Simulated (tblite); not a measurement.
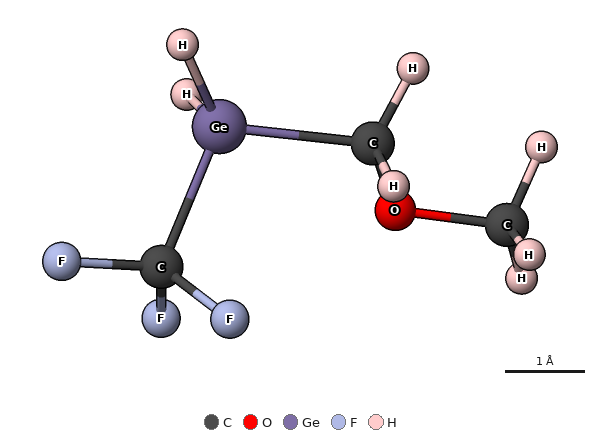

Fig. 1: The input geometry (ball-and-stick view, seen at a tilt). Sticks mark near contacts.

# C$_{3}$H$_{7}$F$_{3}$GeO: geometry relaxation (part 1 of 2)

- system: C$_{3}$H$_{7}$F$_{3}$GeO, SMILES CO[CH2][GeH2][C](F)(F)F
- method: GFN2-xTB geometry optimisation, gas phase (tblite 0.8.0)

It belongs to a series of runs on one base structure; here: H on Ge replaced by CH2OCH3.

Log
```
step      E/eV     max force
  0    -820.49110    1.886
  1    -820.67964    1.099
  2    -820.80098    0.817
  3    -820.83328    0.349
  4    -820.84788    0.268
  5    -820.85428    0.324
  6    -820.86791    0.315
  7    -820.87787    0.293
  8    -820.88741    0.249
  9    -820.89515    0.208
 10    -820.90207    0.230
 11    -820.90706    0.262
 12    -820.91063    0.211
 13    -820.91313    0.119
 14    -820.91511    0.123
 15    -820.91695    0.151
 16    -820.91875    0.171
 17    -820.92039    0.121
 18    -820.92180    0.090
 19    -820.92296    0.097
 20    -820.92389    0.098
 21    -820.92462    0.087
 22    -820.92530    0.059
 23    -820.92600    0.068
 24    -820.92668    0.080
 25    -820.92735    0.071
 26    -820.92805    0.081
 27    -820.92884    0.091
 28    -820.92955    0.081
 29    -820.92998    0.052
 30    -820.93018    0.040
 31    -820.93033    0.038
 32    -820.93052    0.036
 33    -820.93071    0.043
 34    -820.93088    0.033
 35    -820.93101    0.026
 36    -820.93116    0.033
 37    -820.93137    0.040
 38    -820.93158    0.038
 39    -820.93171    0.026
 40    -820.93178    0.023
 41    -820.93185    0.026
 42    -820.93195    0.034
 43    -820.93210    0.037
 44    -820.93222    0.029
 45    -820.93231    0.021
 46    -820.93237    0.023
 47    -820.93245    0.026
 48    -820.93256    0.039
 49    -820.93269    0.036
 50    -820.93278    0.021
 51    -820.93284    0.017
 52    -820.93290    0.018
 53    -820.93296    0.025
 54    -820.93304    0.025
 55    -820.93313    0.031
 56    -820.93323    0.029
 57    -820.93335    0.032
 58    -820.93348    0.038
 59    -820.93359    0.029
 60    -820.93366    0.027
 61    -820.93373    0.028
 62    -820.93383    0.033
 63    -820.93394    0.039
 64    -820.93405    0.027
 65    -820.93413    0.023
 66    -820.93419    0.023
 67    -820.93426    0.030
 68    -820.93436    0.038
 69    -820.93446    0.029
 70    -820.93453    0.021
 71    -820.93457    0.016
 72    -820.93460    0.019
 73    -820.93463    0.017
 74    -820.93465    0.011
 75    -820.93466    0.010
```

Trajectory as extended XYZ (Å, eV, eV/Å), 32 of the 76 frames kept, from step=0 to step=75
```
15
Properties=species:S:1:pos:R:3:forces:R:3 step=0 energy=-820.49110
C     2.2846   -0.7670    0.6591   -0.7350  -0.2730  -0.7690
O     1.0189   -0.6902   -0.0022    0.6810  -0.1760  -0.0920
C     0.6629    0.6490   -0.1073   -1.1050   0.3850   1.1590
Ge   -1.0709    0.6808   -1.0217    0.6700   0.3080  -1.7360
C    -2.3159   -0.2686    0.1495    0.0570  -0.2580   0.0510
F    -2.1310   -1.6126   -0.0857   -0.8820   1.1520   0.5620
F    -1.9432   -0.0173    1.4465   -1.0390  -0.4410  -0.8060
F    -3.6218    0.1157   -0.0831    1.1850  -0.9440   0.8270
H     2.5267   -1.8351    0.7298    0.0090   0.4490   0.2420
H     3.0050   -0.2397    0.0183    0.2050  -0.1470   0.3190
H     2.1527   -0.2466    1.6096    0.4710  -0.2930   0.2410
H     0.4754    1.0382    0.9383    0.4100   0.1400  -0.6470
H     1.3960    1.2683   -0.6081    0.3950   0.1130  -0.0370
H    -1.5314    2.1085   -1.3544   -0.0330  -0.4450   0.1320
H    -0.9124   -0.1752   -2.3105   -0.2890   0.4290   0.5530
15
Properties=species:S:1:pos:R:3:forces:R:3 step=2 energy=-820.80098
C     2.2628   -0.7701    0.6382    0.1660   0.1080   0.1210
O     1.0321   -0.6909   -0.0110   -0.3980   0.2700  -0.2650
C     0.6346    0.6621   -0.0804    0.2030  -0.0170  -0.5400
Ge   -1.0483    0.6904   -1.0837    0.1070   0.0980  -0.0070
C    -2.3023   -0.2674    0.1402    0.5360   0.4310  -0.4410
F    -2.1678   -1.5785   -0.0638   -0.3590  -0.3630   0.0960
F    -1.9845   -0.0336    1.4228   -0.2880  -0.0090   0.2040
F    -3.5836    0.0781   -0.0493   -0.2030  -0.2410   0.2590
H     2.5273   -1.8204    0.7397   -0.0250   0.0550   0.1010
H     3.0146   -0.2462    0.0316    0.1800  -0.0800   0.1490
H     2.1738   -0.2629    1.6147    0.2860  -0.3160  -0.0420
H     0.4901    1.0481    0.9236    0.0680   0.3270   0.3310
H     1.4037    1.2671   -0.6024   -0.1040  -0.1190   0.2870
H    -1.5331    2.0911   -1.3502   -0.0740  -0.1200  -0.0380
H    -0.9237   -0.1590   -2.2919   -0.0960  -0.0240  -0.2130
15
Properties=species:S:1:pos:R:3:forces:R:3 step=5 energy=-820.85428
C     2.2625   -0.7675    0.6349    0.0000  -0.0510  -0.0460
O     1.0226   -0.6780   -0.0239    0.1230   0.0630   0.0520
C     0.6352    0.6704   -0.0901    0.0360   0.1310   0.1300
Ge   -1.0363    0.6979   -1.0974   -0.0260  -0.0810   0.0120
C    -2.2835   -0.2571    0.1253   -0.2140  -0.1930   0.1470
F    -2.1948   -1.5851   -0.0552   -0.0320  -0.0270  -0.0210
F    -2.0072   -0.0353    1.4242    0.0370   0.0680  -0.0160
F    -3.5827    0.0583   -0.0304   -0.0370   0.0300  -0.0500
H     2.5244   -1.8154    0.7471   -0.0690  -0.0540  -0.0210
H     3.0291   -0.2526    0.0432    0.1060  -0.0440   0.0420
H     2.1953   -0.2849    1.6167    0.0820  -0.1020   0.0690
H     0.4984    1.0684    0.9291    0.0260   0.1140  -0.0840
H     1.4066    1.2654   -0.5876    0.1610   0.1310   0.0140
H    -1.5407    2.0820   -1.3528   -0.1210   0.0170  -0.0630
H    -0.9332   -0.1584   -2.3051   -0.0730  -0.0020  -0.1650
15
Properties=species:S:1:pos:R:3:forces:R:3 step=7 energy=-820.87787
C     2.2666   -0.7703    0.6312    0.0640  -0.0810   0.0460
O     1.0268   -0.6588   -0.0273    0.2400   0.0170   0.1670
C     0.6457    0.6913   -0.0886   -0.0070   0.0840   0.1180
Ge   -1.0333    0.6930   -1.0985   -0.1250  -0.1520  -0.1700
C    -2.2938   -0.2701    0.1300   -0.1470  -0.0710   0.0450
F    -2.2165   -1.5994   -0.0528    0.0190   0.0750   0.0920
F    -2.0162   -0.0268    1.4271    0.0440  -0.0720  -0.1000
F    -3.5926    0.0504   -0.0251    0.0130   0.0470  -0.0780
H     2.5134   -1.8208    0.7487   -0.0760  -0.1110  -0.1390
H     3.0526   -0.2627    0.0563    0.0030  -0.0660   0.0010
H     2.2203   -0.3137    1.6255   -0.0370   0.0300   0.0620
H     0.5063    1.0983    0.9268   -0.0110   0.0400  -0.0660
H     1.4265    1.2797   -0.5738    0.1410   0.1880  -0.0960
H    -1.5616    2.0779   -1.3631   -0.0730  -0.0910  -0.0230
H    -0.9485   -0.1600   -2.3383   -0.0480   0.1620   0.1420
15
Properties=species:S:1:pos:R:3:forces:R:3 step=10 energy=-820.90207
C     2.2838   -0.7803    0.6391    0.0500   0.0090   0.1030
O     1.0507   -0.6305   -0.0144   -0.0720   0.0580  -0.0040
C     0.6639    0.7229   -0.0860    0.0630  -0.0180  -0.1360
Ge   -1.0420    0.6745   -1.1078    0.0870   0.0850   0.1400
C    -2.3146   -0.2859    0.1333    0.1340   0.1160  -0.1460
F    -2.2397   -1.6133   -0.0378   -0.0300  -0.0230   0.0920
F    -2.0212   -0.0266    1.4216   -0.0240  -0.0770  -0.0180
F    -3.6074    0.0482   -0.0291    0.0010   0.0150  -0.0310
H     2.4918   -1.8425    0.7315   -0.0270  -0.0550  -0.1170
H     3.0810   -0.2833    0.0713    0.0300  -0.0640   0.0170
H     2.2448   -0.3429    1.6429    0.0050   0.0290   0.0540
H     0.5120    1.1386    0.9207   -0.0420   0.0230  -0.0040
H     1.4576    1.3156   -0.5673   -0.1470   0.0240  -0.0460
H    -1.5943    2.0585   -1.3777   -0.0300  -0.1630   0.0150
H    -0.9707   -0.1451   -2.3621    0.0020   0.0410   0.0810
15
Properties=species:S:1:pos:R:3:forces:R:3 step=12 energy=-820.91063
C     2.2923   -0.7846    0.6482   -0.0620   0.0210  -0.0220
O     1.0587   -0.6184   -0.0074   -0.0610   0.0020  -0.0490
C     0.6720    0.7331   -0.0902   -0.0010  -0.0040  -0.0010
Ge   -1.0400    0.6722   -1.1050    0.1290   0.0670   0.1530
C    -2.3154   -0.2854    0.1264    0.0450  -0.0280   0.0070
F    -2.2485   -1.6161   -0.0253   -0.0140  -0.0230  -0.0290
F    -2.0238   -0.0331    1.4160   -0.0060   0.0350   0.0310
F    -3.6097    0.0493   -0.0341    0.0650   0.0350  -0.0590
H     2.4818   -1.8544    0.7157   -0.0200   0.0420  -0.0230
H     3.0917   -0.2954    0.0773    0.0430  -0.0410   0.0510
H     2.2520   -0.3491    1.6533    0.0480  -0.0410   0.0250
H     0.5108    1.1528    0.9159   -0.0160   0.0190  -0.0460
H     1.4596    1.3320   -0.5713   -0.1210  -0.0010  -0.0620
H    -1.6078    2.0395   -1.3812   -0.0530  -0.0460   0.0190
H    -0.9781   -0.1345   -2.3602    0.0260  -0.0360   0.0020
15
Properties=species:S:1:pos:R:3:forces:R:3 step=15 energy=-820.91695
C     2.2911   -0.7856    0.6511   -0.0060  -0.0160  -0.0340
O     1.0594   -0.6105   -0.0074    0.0430   0.0050   0.0040
C     0.6762    0.7397   -0.0914   -0.0300   0.0250   0.0430
Ge   -1.0280    0.6747   -1.0920   -0.0960  -0.0670  -0.0950
C    -2.3104   -0.2884    0.1241    0.0110  -0.0370   0.0640
F    -2.2556   -1.6202   -0.0209    0.0120  -0.0050  -0.0370
F    -2.0267   -0.0335    1.4162   -0.0080   0.0230   0.0330
F    -3.6020    0.0547   -0.0451    0.0740   0.0430  -0.0620
H     2.4725   -1.8572    0.7034   -0.0280   0.0090   0.0290
H     3.1025   -0.3076    0.0874   -0.0070   0.0110   0.0230
H     2.2614   -0.3588    1.6617   -0.0070  -0.0580  -0.0300
H     0.5089    1.1647    0.9090    0.0310   0.0300   0.0300
H     1.4485    1.3434   -0.5826    0.0070   0.0160  -0.0630
H    -1.6234    2.0228   -1.3805   -0.0490   0.0310   0.0340
H    -0.9789   -0.1301   -2.3549    0.0520  -0.0090   0.0610
15
Properties=species:S:1:pos:R:3:forces:R:3 step=17 energy=-820.92039
C     2.2903   -0.7874    0.6505    0.0540  -0.0220   0.0180
O     1.0622   -0.6034   -0.0079    0.0040   0.0450   0.0020
C     0.6778    0.7471   -0.0899   -0.0180   0.0370  -0.0490
Ge   -1.0273    0.6713   -1.0886   -0.1080  -0.0070  -0.0550
C    -2.3062   -0.2940    0.1280    0.0510   0.0400  -0.0230
F    -2.2601   -1.6251   -0.0213    0.0090   0.0040   0.0340
F    -2.0293   -0.0310    1.4200   -0.0340  -0.0480   0.0120
F    -3.5918    0.0621   -0.0579    0.0230   0.0190  -0.0190
H     2.4634   -1.8588    0.6977   -0.0160  -0.0620   0.0200
H     3.1106   -0.3152    0.0966   -0.0120   0.0390  -0.0260
H     2.2685   -0.3718    1.6652   -0.0500  -0.0220  -0.0120
H     0.5106    1.1768    0.9071    0.0540   0.0240   0.0530
H     1.4417    1.3525   -0.5944    0.0110  -0.0100  -0.0080
H    -1.6392    2.0143   -1.3776   -0.0280   0.0070   0.0420
H    -0.9755   -0.1293   -2.3493    0.0580  -0.0450   0.0110
15
Properties=species:S:1:pos:R:3:forces:R:3 step=19 energy=-820.92296
C     2.2922   -0.7902    0.6505    0.0070  -0.0040   0.0110
O     1.0649   -0.5956   -0.0082   -0.0310   0.0270  -0.0160
C     0.6770    0.7552   -0.0908    0.0070   0.0240  -0.0380
Ge   -1.0328    0.6687   -1.0892    0.0320   0.0530   0.0390
C    -2.3003   -0.2964    0.1302    0.0110   0.0300  -0.0350
F    -2.2623   -1.6278   -0.0196    0.0100   0.0130   0.0540
F    -2.0335   -0.0324    1.4235   -0.0300  -0.0620  -0.0030
F    -3.5818    0.0693   -0.0693   -0.0200   0.0020   0.0080
H     2.4555   -1.8638    0.6947   -0.0040  -0.0430  -0.0060
H     3.1156   -0.3182    0.1018   -0.0080   0.0260  -0.0320
H     2.2701   -0.3828    1.6672   -0.0480   0.0080   0.0190
H     0.5158    1.1870    0.9082    0.0550   0.0080  -0.0100
H     1.4370    1.3588   -0.6046    0.0030  -0.0090   0.0220
H    -1.6533    2.0087   -1.3723   -0.0290   0.0010   0.0300
H    -0.9684   -0.1322   -2.3440    0.0470  -0.0730  -0.0430
15
Properties=species:S:1:pos:R:3:forces:R:3 step=22 energy=-820.92530
C     2.2917   -0.7925    0.6501   -0.0540   0.0090  -0.0160
O     1.0638   -0.5893   -0.0107    0.0000  -0.0280  -0.0100
C     0.6767    0.7623   -0.0934    0.0460  -0.0110   0.0280
Ge   -1.0328    0.6715   -1.0884    0.0560  -0.0150  -0.0130
C    -2.2952   -0.2957    0.1298   -0.0420  -0.0240   0.0270
F    -2.2613   -1.6274   -0.0136    0.0040  -0.0070  -0.0120
F    -2.0399   -0.0400    1.4265   -0.0010   0.0080   0.0090
F    -3.5750    0.0753   -0.0775   -0.0230  -0.0100   0.0040
H     2.4494   -1.8694    0.6922   -0.0090   0.0500  -0.0300
H     3.1158   -0.3170    0.1021   -0.0370  -0.0190   0.0150
H     2.2640   -0.3895    1.6693   -0.0220   0.0050  -0.0100
H     0.5267    1.1942    0.9076    0.0280   0.0140  -0.0260
H     1.4340    1.3620   -0.6114    0.0490   0.0270  -0.0040
H    -1.6668    2.0062   -1.3635   -0.0220   0.0010   0.0050
H    -0.9555   -0.1427   -2.3410    0.0270   0.0010   0.0330
15
Properties=species:S:1:pos:R:3:forces:R:3 step=24 energy=-820.92668
C     2.2874   -0.7931    0.6491   -0.0220   0.0010  -0.0020
O     1.0623   -0.5864   -0.0135    0.0020  -0.0040  -0.0060
C     0.6817    0.7668   -0.0941    0.0280   0.0060  -0.0110
Ge   -1.0273    0.6728   -1.0873   -0.0400  -0.0370  -0.0120
C    -2.2953   -0.2967    0.1309    0.0010  -0.0100   0.0180
F    -2.2610   -1.6285   -0.0098   -0.0150  -0.0150  -0.0420
F    -2.0447   -0.0448    1.4293   -0.0020   0.0410   0.0090
F    -3.5737    0.0780   -0.0821    0.0010  -0.0290   0.0090
H     2.4443   -1.8698    0.6873   -0.0080   0.0290  -0.0230
H     3.1135   -0.3182    0.1037   -0.0350  -0.0100   0.0220
H     2.2583   -0.3939    1.6704   -0.0200   0.0020  -0.0280
H     0.5367    1.2011    0.9049    0.0150   0.0140   0.0150
H     1.4367    1.3668   -0.6152    0.0650   0.0060  -0.0080
H    -1.6782    2.0038   -1.3576    0.0110  -0.0320  -0.0070
H    -0.9450   -0.1500   -2.3379    0.0200   0.0390   0.0670
15
Properties=species:S:1:pos:R:3:forces:R:3 step=27 energy=-820.92884
C     2.2783   -0.7945    0.6476    0.0140  -0.0060  -0.0020
O     1.0597   -0.5797   -0.0190   -0.0290   0.0470  -0.0190
C     0.6925    0.7774   -0.0977   -0.0340   0.0450  -0.0350
Ge   -1.0241    0.6709   -1.0835   -0.0280   0.0270   0.0820
C    -2.2952   -0.3004    0.1346    0.0290   0.0050  -0.0160
F    -2.2637   -1.6324   -0.0092   -0.0110   0.0040  -0.0100
F    -2.0528   -0.0465    1.4341   -0.0040   0.0120  -0.0090
F    -3.5715    0.0775   -0.0882    0.0110  -0.0310   0.0150
H     2.4342   -1.8693    0.6758   -0.0080  -0.0570   0.0070
H     3.1071   -0.3212    0.1093    0.0230   0.0370  -0.0100
H     2.2469   -0.4012    1.6698   -0.0230   0.0040   0.0090
H     0.5551    1.2149    0.9016    0.0110  -0.0080   0.0000
H     1.4505    1.3751   -0.6220    0.0110  -0.0520   0.0070
H    -1.6955    1.9935   -1.3502    0.0280  -0.0370  -0.0270
H    -0.9259   -0.1561   -2.3248    0.0090   0.0100   0.0090
15
Properties=species:S:1:pos:R:3:forces:R:3 step=29 energy=-820.92998
C     2.2730   -0.7955    0.6460    0.0020   0.0000  -0.0150
O     1.0563   -0.5743   -0.0235   -0.0060   0.0140  -0.0070
C     0.6960    0.7853   -0.1014   -0.0160   0.0140   0.0140
Ge   -1.0245    0.6712   -1.0768    0.0280   0.0260   0.0350
C    -2.2932   -0.3022    0.1362   -0.0090  -0.0060  -0.0010
F    -2.2650   -1.6338   -0.0106    0.0160   0.0020   0.0170
F    -2.0573   -0.0461    1.4363    0.0080  -0.0180  -0.0040
F    -3.5690    0.0748   -0.0903   -0.0070  -0.0090   0.0030
H     2.4284   -1.8714    0.6700   -0.0200  -0.0210   0.0090
H     3.1032   -0.3198    0.1116    0.0220   0.0270  -0.0040
H     2.2376   -0.4039    1.6690   -0.0130  -0.0130   0.0070
H     0.5662    1.2208    0.8999    0.0080   0.0040  -0.0090
H     1.4594    1.3754   -0.6260   -0.0160  -0.0320  -0.0060
H    -1.7020    1.9857   -1.3478    0.0050   0.0080  -0.0370
H    -0.9137   -0.1581   -2.3144   -0.0020   0.0050  -0.0020
15
Properties=species:S:1:pos:R:3:forces:R:3 step=31 energy=-820.93033
C     2.2719   -0.7956    0.6448   -0.0020   0.0010  -0.0060
O     1.0549   -0.5729   -0.0250    0.0100  -0.0120   0.0040
C     0.6956    0.7871   -0.1016    0.0110  -0.0140   0.0200
Ge   -1.0237    0.6728   -1.0736    0.0030   0.0030  -0.0190
C    -2.2929   -0.3026    0.1364   -0.0100  -0.0030   0.0070
F    -2.2639   -1.6338   -0.0104    0.0190  -0.0060   0.0120
F    -2.0576   -0.0470    1.4367    0.0070  -0.0160   0.0060
F    -3.5688    0.0735   -0.0903   -0.0090  -0.0050   0.0010
H     2.4264   -1.8726    0.6696   -0.0190   0.0160  -0.0020
H     3.1030   -0.3176    0.1116   -0.0030   0.0010   0.0110
H     2.2344   -0.4047    1.6687   -0.0050  -0.0180  -0.0100
H     0.5689    1.2217    0.8995    0.0070   0.0180   0.0120
H     1.4602    1.3729   -0.6272   -0.0070   0.0000  -0.0160
H    -1.7021    1.9848   -1.3495    0.0000   0.0190  -0.0330
H    -0.9109   -0.1581   -2.3116   -0.0020   0.0150   0.0140
15
Properties=species:S:1:pos:R:3:forces:R:3 step=34 energy=-820.93088
C     2.2697   -0.7960    0.6426   -0.0070  -0.0030   0.0180
O     1.0539   -0.5706   -0.0270   -0.0070  -0.0030   0.0080
C     0.6978    0.7901   -0.1000    0.0030  -0.0030  -0.0120
Ge   -1.0224    0.6758   -1.0701   -0.0310   0.0030  -0.0120
C    -2.2934   -0.3042    0.1379    0.0160   0.0050   0.0040
F    -2.2603   -1.6355   -0.0079    0.0100   0.0010  -0.0080
F    -2.0581   -0.0506    1.4386   -0.0050   0.0020   0.0090
F    -3.5697    0.0701   -0.0904    0.0060  -0.0150   0.0110
H     2.4193   -1.8733    0.6668    0.0100   0.0050  -0.0200
H     3.1027   -0.3149    0.1143   -0.0170  -0.0230   0.0120
H     2.2285   -0.4101    1.6677    0.0050  -0.0010   0.0090
H     0.5761    1.2278    0.9004    0.0140   0.0010   0.0090
H     1.4618    1.3707   -0.6320   -0.0070   0.0210  -0.0060
H    -1.7044    1.9848   -1.3574    0.0070   0.0110  -0.0170
H    -0.9060   -0.1562   -2.3053    0.0020  -0.0010  -0.0040
15
Properties=species:S:1:pos:R:3:forces:R:3 step=36 energy=-820.93116
C     2.2676   -0.7967    0.6428   -0.0130  -0.0060   0.0110
O     1.0531   -0.5690   -0.0275   -0.0190   0.0160   0.0040
C     0.6996    0.7923   -0.0999   -0.0210   0.0210  -0.0140
Ge   -1.0238    0.6775   -1.0691    0.0040   0.0100   0.0160
C    -2.2928   -0.3051    0.1393    0.0070   0.0000   0.0060
F    -2.2578   -1.6365   -0.0070    0.0140   0.0090  -0.0120
F    -2.0590   -0.0525    1.4404   -0.0030   0.0060   0.0040
F    -3.5696    0.0671   -0.0899    0.0070  -0.0140   0.0130
H     2.4156   -1.8735    0.6631    0.0180  -0.0220  -0.0120
H     3.1014   -0.3156    0.1171   -0.0010  -0.0090  -0.0010
H     2.2257   -0.4138    1.6683    0.0040   0.0040   0.0280
H     0.5818    1.2322    0.9011    0.0130  -0.0160  -0.0200
H     1.4626    1.3720   -0.6355   -0.0160   0.0090   0.0030
H    -1.7061    1.9850   -1.3631    0.0050   0.0080  -0.0080
H    -0.9028   -0.1553   -2.3020    0.0000  -0.0140  -0.0190
15
Properties=species:S:1:pos:R:3:forces:R:3 step=39 energy=-820.93171
C     2.2622   -0.7985    0.6445   -0.0040  -0.0040  -0.0060
O     1.0488   -0.5659   -0.0273   -0.0040   0.0100   0.0020
C     0.6993    0.7968   -0.1009   -0.0070   0.0120   0.0010
Ge   -1.0263    0.6822   -1.0667    0.0250  -0.0040  -0.0030
C    -2.2904   -0.3059    0.1427   -0.0070   0.0030   0.0020
F    -2.2488   -1.6366   -0.0075    0.0230   0.0080  -0.0100
F    -2.0599   -0.0554    1.4445    0.0090   0.0060  -0.0010
F    -3.5689    0.0592   -0.0863   -0.0070  -0.0040   0.0070
H     2.4120   -1.8755    0.6558   -0.0060  -0.0120   0.0100
H     3.0977   -0.3175    0.1218    0.0000   0.0110  -0.0040
H     2.2207   -0.4195    1.6721   -0.0030  -0.0150   0.0060
H     0.5928    1.2364    0.9009   -0.0120   0.0000  -0.0160
H     1.4601    1.3742   -0.6417   -0.0040   0.0020  -0.0020
H    -1.7059    1.9888   -1.3759    0.0030  -0.0060   0.0120
H    -0.8979   -0.1548   -2.2979   -0.0060  -0.0060   0.0010
```

Run time: the GFN2-xTB geometry optimisation behind this (15 atoms in its input) took 0.36 s of wall time on one thread of Arm Neoverse V2, with a peak memory of 0.18 GiB. The host was shared with other jobs, which can slow a run.
